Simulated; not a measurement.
**GdTiO3: band-structure calculation**

System: GdTiO3 (P6/mmm, 5 atoms in the cell).
Method: DFT PBE, scalar-relativistic, plane waves, PAW, spin-polarised.

The structure was made by a generator, so it may or may not be a known phase. Figures and captions count atoms from 1; the log counts them from 0 in places.

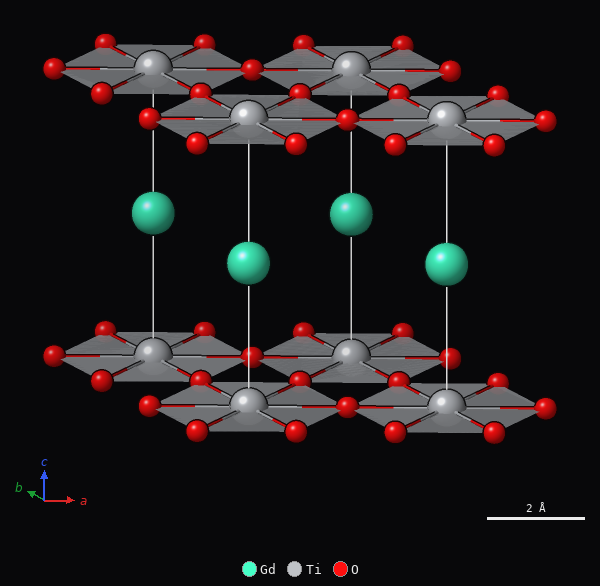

Figure 1. The structure as given in the input (polyhedral view of the cell of the calculation, seen at an oblique angle; polyhedra are completed across the faces of the cell). An atom can appear more than once, as a periodic image.

### Input
```yaml
crystal:
  lattice:
    - [4.1077439252, 0.0, 0.0]
    - [-2.0538719626, 3.5574105915, 0.0]
    - [0.0, 0.0, 6.2189816408]
  atoms:
    - { symbol: Gd, position: [0.0, 0.0, 0.5], spin: -7.68 }
    - { symbol: Ti, position: [0.0, 0.0, 0.0] }
    - { symbol: O, position: [0.5, 0.0, 0.0] }
    - { symbol: O, position: [0.0, 0.5, 0.0] }
    - { symbol: O, position: [0.5, 0.5, 0.0] }
basis:
  ecutwfc: 420
kpoints:
  mp_grid: { grid: [12, 12, 6] }
  band_path:
    path:
      - [[0.0, 0.0, 0.0], [0.5, 0.0, 0.0], [0.33333333, 0.33333333, 0.0], [0.0, 0.0, 0.0], [0.0, 0.0, 0.5], [0.5, 0.0, 0.5], [0.33333333, 0.33333333, 0.5], [0.0, 0.0, 0.5]]
      - [[0.5, 0.0, 0.5], [0.5, 0.0, 0.0]]
      - [[0.33333333, 0.33333333, 0.5], [0.33333333, 0.33333333, 0.0]]
    npoints: 14
hamiltonian:
  xc: pbe
scf:
  occupations: { method: gaussian, width: 0.1 }
  n_extra_bands: 12
output:
  forces: true
  stress: true
  eigenvalues: true
  populations: true
  dos: { projected: true, de: 0.02, nscf_kmesh: { grid: [15, 15, 8] } }
  bader: true
  write_density: true
  write_potential: true
  elf: true
  volumetric_format: npy
magnetization:
  spin_polarized: true
checkpoint:
  read: start.run
  write: ck
  compress: false
  write_wavefunctions: false
  write_every: 100000
```

Run on 1 thread of Arm Neoverse N1, 24 GiB of memory available, shared host.

Launch command:
```bash
dft run input.yaml --threads 1 --pin off --max-ram 2560MiB --backend cpu --events-out ev --progress --plain --runs-dir out
```

### What the program printed
```
Warning: checkpoint.read: spin seed differs: saved 337f30fe930b…, current 2f32e136fcdc…; the loaded state replaces the seed-built initial guess (but the starting_ns of a DFT+U solve that opens without the state's occupation matrices), so the run may converge into the producing seed's basin, or, where the symmetry group that follows from this deck's starting moments and starting_ns does not hold the saved magnetisation, lose that magnetisation at its first build. Where atoms have moved since the state was saved, this difference can also decide whether moments are moved with them. A self-consistent run of this deck without the state starts from its starting moments and, under a DFT+U term, its starting_ns
Gd: projections on atomic orbitals take those of the free atom [Kr 4d10] 4f7 5s2 5p6 5d1 6s2, of charge +0.00 (hamiltonian.pseudopotentials.projection_atoms); the dataset's partial waves leave at most 2.5e-4 of an orbital's norm unspanned inside its sphere
scf.n_extra_bands = 12 over 24 filled bands (N_el = 48.0): the run solves 36 bands
Engine: dft, aarch64-unknown-linux-gnu
Pseudopotentials: kind: paw
Pseudopotential: Gd, paw, valence charge 18, recommended cutoff 420 eV (normal), Gd.paw
Pseudopotential: Ti, paw, valence charge 12, recommended cutoff 420 eV (normal), Ti.paw
Pseudopotential: O, paw, valence charge 6, recommended cutoff 420 eV (normal), O.paw
Functional definition: PBE
  parameter kappa = 0.804
  parameter beta = 0.06672455060314922
  exchange = pbe_x(kappa = kappa, mu = beta*pi^2/3)
  correlation = pbe_c(beta = beta)
Crystal: 5 atoms, lattice volume = 90.878 Å³
Basis set: ecut = 420 eV, 1761 PW (Γ), exchange–correlation on 60×60×90 points (8 copies of the dense FFT grid, shifted against one another)
Bands: 36, of which v1, the nominal top of the filled ones, is band 24 counted from 1 (23 counted from 0)
Symmetry: 24 space group operations
Space group: P6/mmm (ITA 191), of the structure as read, at distance tolerance 4.5e-5 Å
Magnetic group: BNS 191.233 (UNI 1463), of the structure as read, at distance tolerance 4.5e-5 Å
k-points: 76 of 864
Non-local potential: Gd, projectors of the file, l = 0: 3, l = 1: 2, l = 2: 2, l = 3: 3
Non-local potential: Ti, projectors of the file, l = 0: 3, l = 1: 2, l = 2: 3, l = 3: 1
Non-local potential: O, projectors of the file, l = 0: 2, l = 1: 2, l = 2: 1
PAW form: soft (Blöchl's): semilocal exchange-correlation on the pseudo side does not see the compensation charge
PAW one-centre angular grid: Gd, 590 points (default); XC on 64 Gauss nodes
PAW one-centre angular grid: Ti, 590 points (default); XC on 64 Gauss nodes
PAW one-centre angular grid: O, 110 points (default); XC on 64 Gauss nodes
Initial density: read from a saved state, or passed on in memory by an earlier SCF of this step, an earlier step, the calling program or the single point that the run made first
Stability of the state it starts from, as read at its close in the collinear treatment: not read negative (Ritz values of 1 − χ₀K, real part plus size of imaginary part, from 1.0 to 2.0, by its mixing steps under the symmetry group of the SCF that read it); its run was given moments
Starting moments: Σ|m| = 7.68 μB on 1 of 5 sites; this step starts from the density that it was given
Initial wavefunctions: pseudopotential atomic-orbital guess
Functional: x = pbe(κ = 0.804, μ = 0.2195149727645171), c = pbe(β = 0.06672455060314922)
iter 1 solved again at ethr=2.02e-8 eV; its pass at ethr=3.10e-3 eV (dr2=9.70e-6 eV) is discarded
SCF iter   1: F=—  HF=-13529.368851 eV  |F-HF|=—  |Δ(HF+E_count)|=         —  Δρ=4.88e-7 (↑4.88e-7 ↓1.36e-7)  dr2=2.85e-10  dr2_m=4.25e-11  M=-7.383 μB ∫|m|=7.452 μB  β_m=0.30  ethr=2.02e-8  ⟨swp⟩=3.8  Hψ=37432  notcnv=0
eigensolver tolerance schedule: the retry pair's looser diagonalisation over-reported the residual by 34054.77 of it (diagonalisation noise at 0.29 of the residual, at the tolerance the schedule requests for it); recorded, not acted on — ethr = c·dr2/N_el stays at c = 1.0e-1
preconditioner: auto → Kerker (q_TF=auto, 2.453 Å⁻¹)  [metal: Δε(μ)=0.006 eV  Ē_g=10.427 eV  σ=0.100 eV  W_gap=0.03  n_scr=22 (ndim 8)  ℏωp=24.0 eV  f_vac=0.010  D(μ)=5.02/eV (n_scr^D=42)]
spin=Collinear: Kerker preconditioning applied to the charge; magnetization (m = ρ↑ − ρ↓) channel mixes plain (no charge-response kernel on spin).
SCF iter   2: F=-13529.368851 eV  HF=-13529.368851 eV  |F-HF|=5.44e-9  |Δ(HF+E_count)|=   9.97e-9  Δρ=2.09e-6 (↑2.09e-6 ↓2.91e-7)  dr2=4.82e-9  dr2_m=8.49e-10  M=-7.383 μB ∫|m|=7.453 μB  ethr=1.00e-12  ⟨swp⟩=11.2  Hψ=34933  notcnv=0
SCF 1 converged in 2 iterations: F = -13529.368851 eV  dr2 = 4.82e-9
  greatest PAW one-centre occupation: 1.000 electrons in one spin orbital (limit 2), on the Gd atom at site 0 (counted from 0), in its partial waves of l = 0
NSCF: frozen V_eff on 129 k-points
NSCF: frozen V_eff on 135 k-points
SCF converged after 2 iterations
Magnetization: -7.3832 μB (20.3084 up, 27.6916 down)
Absolute magnetization: 7.4524 μB (∫|ρ↑−ρ↓|, with the PAW one-centre terms)
Spin contamination: 0.0673 ħ² per cell (⟨S²⟩ above its minimum at these occupations)
Per-site moments (μB) at R_I (Å): [(-6.980572782140355, 1.282664963415), (0.02872250746277027, 0.8472221845767386), (-0.00342017811279432, 0.8472221845767386), (-0.0034201781127944715, 0.8472221845767386), (-0.003420178112794604, 0.8472221845767386)]
Free energy (F): -13529.368851 eV
Harris-Foulkes:  -13529.368851 eV  (|F-HF|=5.44e-9)
Internal energy: -13529.343753 eV  (E = F + TS)
E sigma→0 (E₀):  -13529.356302 eV
Entropy (-TS):   -0.025098 eV (-5.020 meV/atom)
Fermi energy:    8.473484 eV
--- Per-component energies (eV) ---
  E_band       = -344.558184
  E_kinetic    = 1181.732398
  E_local      = -5075.214341  (includes V_loc(G=0)·N_el)
  E_nonlocal   = 452.796287
  E_hartree    = 2064.101760
  E_xc         = -545.081240
  E_vxc        = -648.169068  (∫ρ·V_xc dr)
  E_paw        = -7972.724855  (= ΣΔE_a)
  E_vpaw       = -383.916498  (= ΣTr[D̂ρ^β])
  E_aug_tail   = 0.007104  (compensation charges beyond the density's cutoff)
  E_ewald      = -3634.960866
  E_smearing   = -0.025098  (= −TS)
  E_closure    = 0.000000  (closes the sum)
  Σ components = -13529.368851   (vs F -13529.368851, Δ=0.00e0)
--- Forces (eV/Å), atoms counted from 1 ---
  atom   1  Gd     0.00000000     0.00000000     0.00000000
  atom   2  Ti     0.00000000     0.00000000     0.00000000
  atom   3  O      0.00000000    -0.00000000     0.00000000
  atom   4  O     -0.00000000     0.00000000     0.00000000
  atom   5  O      0.00000000    -0.00000000     0.00000000
  max |Σ_I F_I| component: 9.80e-30 eV/Å
--- Stress (GPa, compression-positive) ---
       -0.006192       0.000000       0.000000
       -0.000000      -0.006192       0.000000
        0.000000       0.000000       0.007641
  P = ⅓ Tr σ = -0.0016 GPa (-0.016 kbar)
--- Band table (eV; the first three rows and the last of 152) ---
  k-point 0 ↑: bands = ["-49.0708", "-34.2497", "-25.3756", "-25.3756", "-25.2683", "-12.4954", "-12.4713", "-12.4468", "-12.4468", "-8.6039", "-8.6039", "0.6927", "2.8730", "2.8730", "2.9562", "5.8509", "6.3903", "6.3903", "7.7762", "7.8914", "8.6301", "8.6379", "8.6743", "8.6843", "8.6843", "8.8530", "8.8530", "8.9149", "8.9149", "9.8750", "9.8750", "10.5148", "10.5148", "10.7700", "10.7700", "12.4762"]
  k-point 1 ↑: bands = ["-49.0708", "-34.2498", "-25.3756", "-25.3756", "-25.2675", "-12.5528", "-12.4469", "-12.4469", "-12.4169", "-8.6039", "-8.6039", "0.6929", "2.8711", "2.8711", "2.8726", "6.1096", "6.3849", "6.3849", "7.8452", "7.8917", "8.6375", "8.6407", "8.6743", "8.6812", "8.6812", "8.7634", "8.7634", "9.0701", "9.0701", "9.8748", "9.8748", "10.5433", "10.5433", "10.7630", "10.7630", "11.9404"]
  k-point 2 ↑: bands = ["-49.0708", "-34.2501", "-25.3756", "-25.3756", "-25.2661", "-12.6043", "-12.4470", "-12.4470", "-12.3712", "-8.6038", "-8.6038", "0.6933", "2.7288", "2.8673", "2.8673", "6.3754", "6.3754", "6.6630", "7.8920", "8.0163", "8.6368", "8.6742", "8.6752", "8.6752", "8.6928", "8.7051", "8.7051", "9.2749", "9.2749", "9.8731", "9.8731", "10.6089", "10.6089", "10.7406", "10.7406", "10.9410"]
  k-point 75 ↓: bands = ["-49.0346", "-37.3443", "-25.3991", "-25.3991", "-25.2106", "-14.9069", "-14.9069", "-14.7801", "-10.5508", "-10.5508", "-8.6637", "2.7232", "2.7525", "2.7525", "3.5879", "3.6155", "3.6240", "3.6240", "3.6261", "3.6261", "3.8346", "3.9991", "3.9991", "6.0086", "6.0772", "6.0772", "8.5019", "8.7768", "8.7768", "8.8680", "9.3724", "9.3724", "9.4614", "10.4866", "10.4866", "11.5521"]
--- Löwdin populations: 5 sites ---
  site symbol       q [e]    m [muB]
     0     Gd     17.5668    -7.3998
     1     Ti     11.0465     0.0395
     2      O      6.4171    -0.0030
     3      O      6.4171    -0.0030
     4      O      6.4171    -0.0030
  spilling = 0.002822 (of n_electrons = 48.000000)
--- Bader charges: 5 sites ---
  site symbol  charge [e]  shift [e]    m [muB]
     0     Gd      0.6222     0.0000    -7.3725
     1     Ti      1.5800     0.0009     0.0212
     2      O     -0.7341     0.0003    -0.0106
     3      O     -0.7341     0.0003    -0.0106
     4      O     -0.7341     0.0003    -0.0106
  estimated error of the sums over rays = 4.8e-4 e
```

### File bader_charges.tsv
```
# site	symbol	x_ang	y_ang	z_ang	partial_charge_e	electrons	volume_ang3	relative_density_drop	shared_charge_e	partial_wave_shift_e	spin_moment_mub
# quadrature_error_electrons = 4.8e-4
0	Gd	0.0000	0.0000	3.1095	0.62224	63.37776	40.91	-	0.62224	0.00000	-7.37247
1	Ti	0.0000	0.0000	0.0000	1.58004	20.41996	12.22	-	1.58004	0.00094	0.02116
2	O	2.0539	0.0000	0.0000	-0.73410	8.73410	12.58	-	-0.73410	0.00031	-0.01064
3	O	-1.0269	1.7787	0.0000	-0.73410	8.73410	12.58	-	-0.73410	0.00031	-0.01064
4	O	1.0269	1.7787	0.0000	-0.73409	8.73409	12.58	-	-0.73409	0.00031	-0.01064
```

### File populations.tsv
```
# site	symbol	l	j	q_up	q_dn
# orbitals = lowdin
# n_electrons = 48.000000
# spilling = 0.002822
# projection_atom_Gd: [Kr 4d10] 4f7 5s2 5p6 5d1 6s2
0	Gd	0_5S	-	0.993118	0.992034
0	Gd	0_6S	-	0.414186	0.495102
0	Gd	1_5P	-	2.983724	2.991672
0	Gd	2_5D	-	0.416064	1.007339
0	Gd	3_4F	-	0.276393	6.997179
1	Ti	0_3S	-	0.968943	0.970397
1	Ti	0_4S	-	0.290297	0.286473
1	Ti	1_3P	-	2.992830	2.993377
1	Ti	2_3D	-	1.290921	1.253233
2	O	0_2S	-	0.933943	0.934786
2	O	1_2P	-	2.273080	2.275280
3	O	0_2S	-	0.933943	0.934786
3	O	1_2P	-	2.273080	2.275280
4	O	0_2S	-	0.933943	0.934786
4	O	1_2P	-	2.273080	2.275280
```

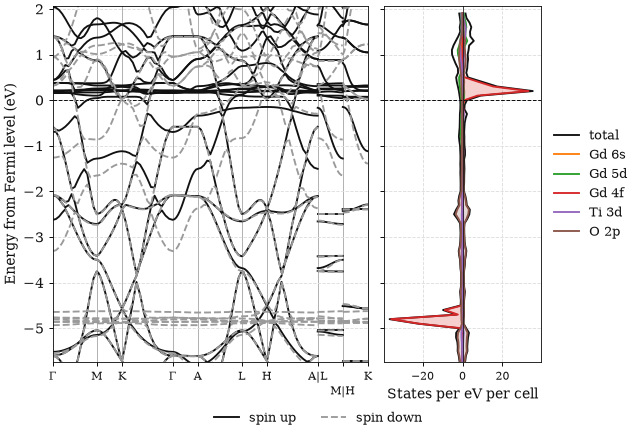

Figure 2. Band structure along Γ–M–K–Γ–A–L–H–A|L–M|H–K and density of states (projected on Löwdin-orthogonalised atomic shells), with energies from the Fermi level. Bands cross the Fermi level: a metal at this level of theory.

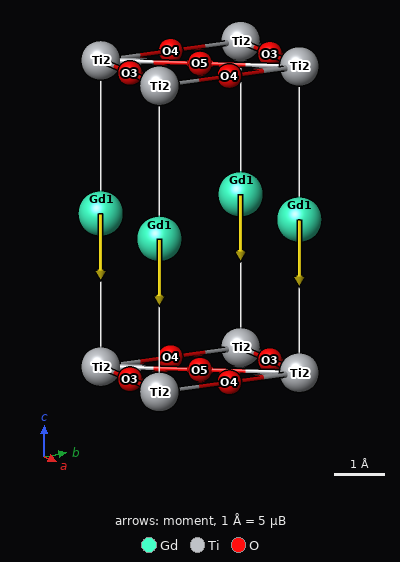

Figure 3. Magnetic moments of the sites as yellow arrows (ball-and-stick view of the cell of the calculation, seen slightly off an axis; atoms are numbered from 1 in the order of the input); small moments hardly show. The run is collinear, so the axis drawn is arbitrary. Site moments: Gd1 (−6.98 μB). They are counted near the atoms and needn't add up to the moment of the cell.

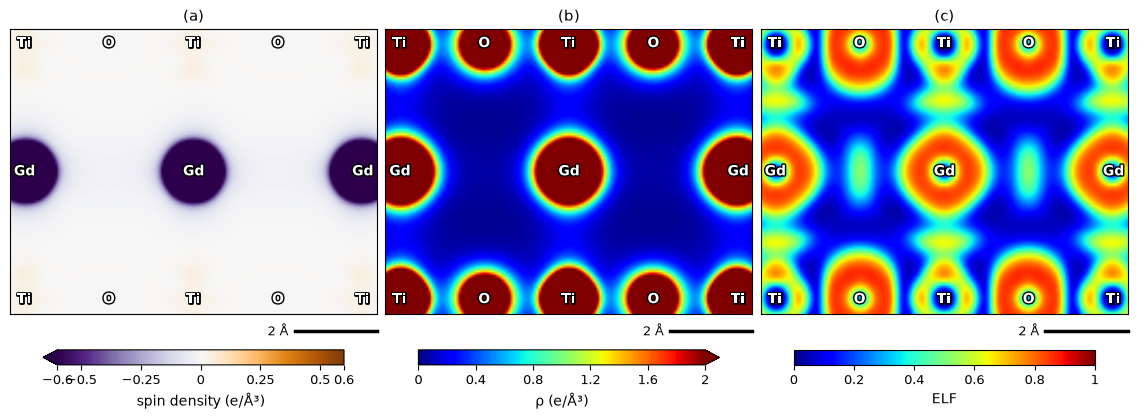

Figure 4. (a) spin density (up minus down); (b) valence charge density (pseudo); (c) electron localisation function on the (100) plane of the conventional cell. The section cuts through Gd, Ti and O sites. Ti–O (2.05 Å): ρ at the midpoint is about 0.54 e/Å³; the ELF is about 0.15 at the midpoint; a polar contact without a shared pair, in a metal. Gd–Ti (3.11 Å): ρ is about 0.22 e/Å³ halfway; the ELF peaks at about 0.65 between the atoms. Away from the nuclei the density in this plane falls to 0.03 e/Å³ at its lowest. The strong features right at Gd and Ti lie inside the PAW spheres (semicore, d or f shells) and say nothing about bonding. The cell of the calculation (5 atoms) carries 7.4 μB net. In a PAW calculation such maps are meaningful between the atoms, not at the nuclei.

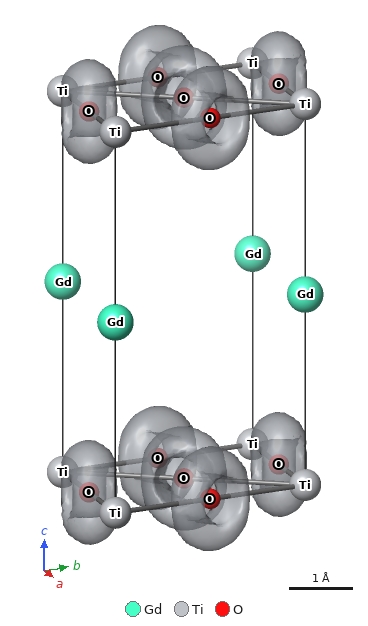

Figure 5. Isosurface of the electron localisation function at 0.8 (grey), seen slightly off an axis. Only the valence region is drawn (cores and ρ < 0.01 e/Å³ removed). Sticks mark near contacts. The outline is the cell set on symmetry axes. Profiles from the grid: Ti–O (2.05 Å): the ELF is about 0.15 at the midpoint (no shared pair; the contact is polar). Gd–Ti (3.11 Å): the ELF peaks at about 0.65 between the atoms.

### Summary

| quantity | value |
| --- | --- |
| outcome | converged |
| space group (tolerance 0.01 Å) | P6/mmm (191) |
| electrons treated | 48 |
| free energy | −13529.3689 eV |
| Fermi energy | 8.473 eV |
| gap on the k-point mesh | none (metallic) |
| net moment of the cell | −7.38 μB |
| integrated absolute moment | 7.45 μB |
| pressure | 0.00 GPa |
| largest force (length of the vector) | under 0.001 eV/Å |
| wall time | 2.6 min |
| peak memory | 0.66 GiB |

The program warns: the state was not tested for a lower one.
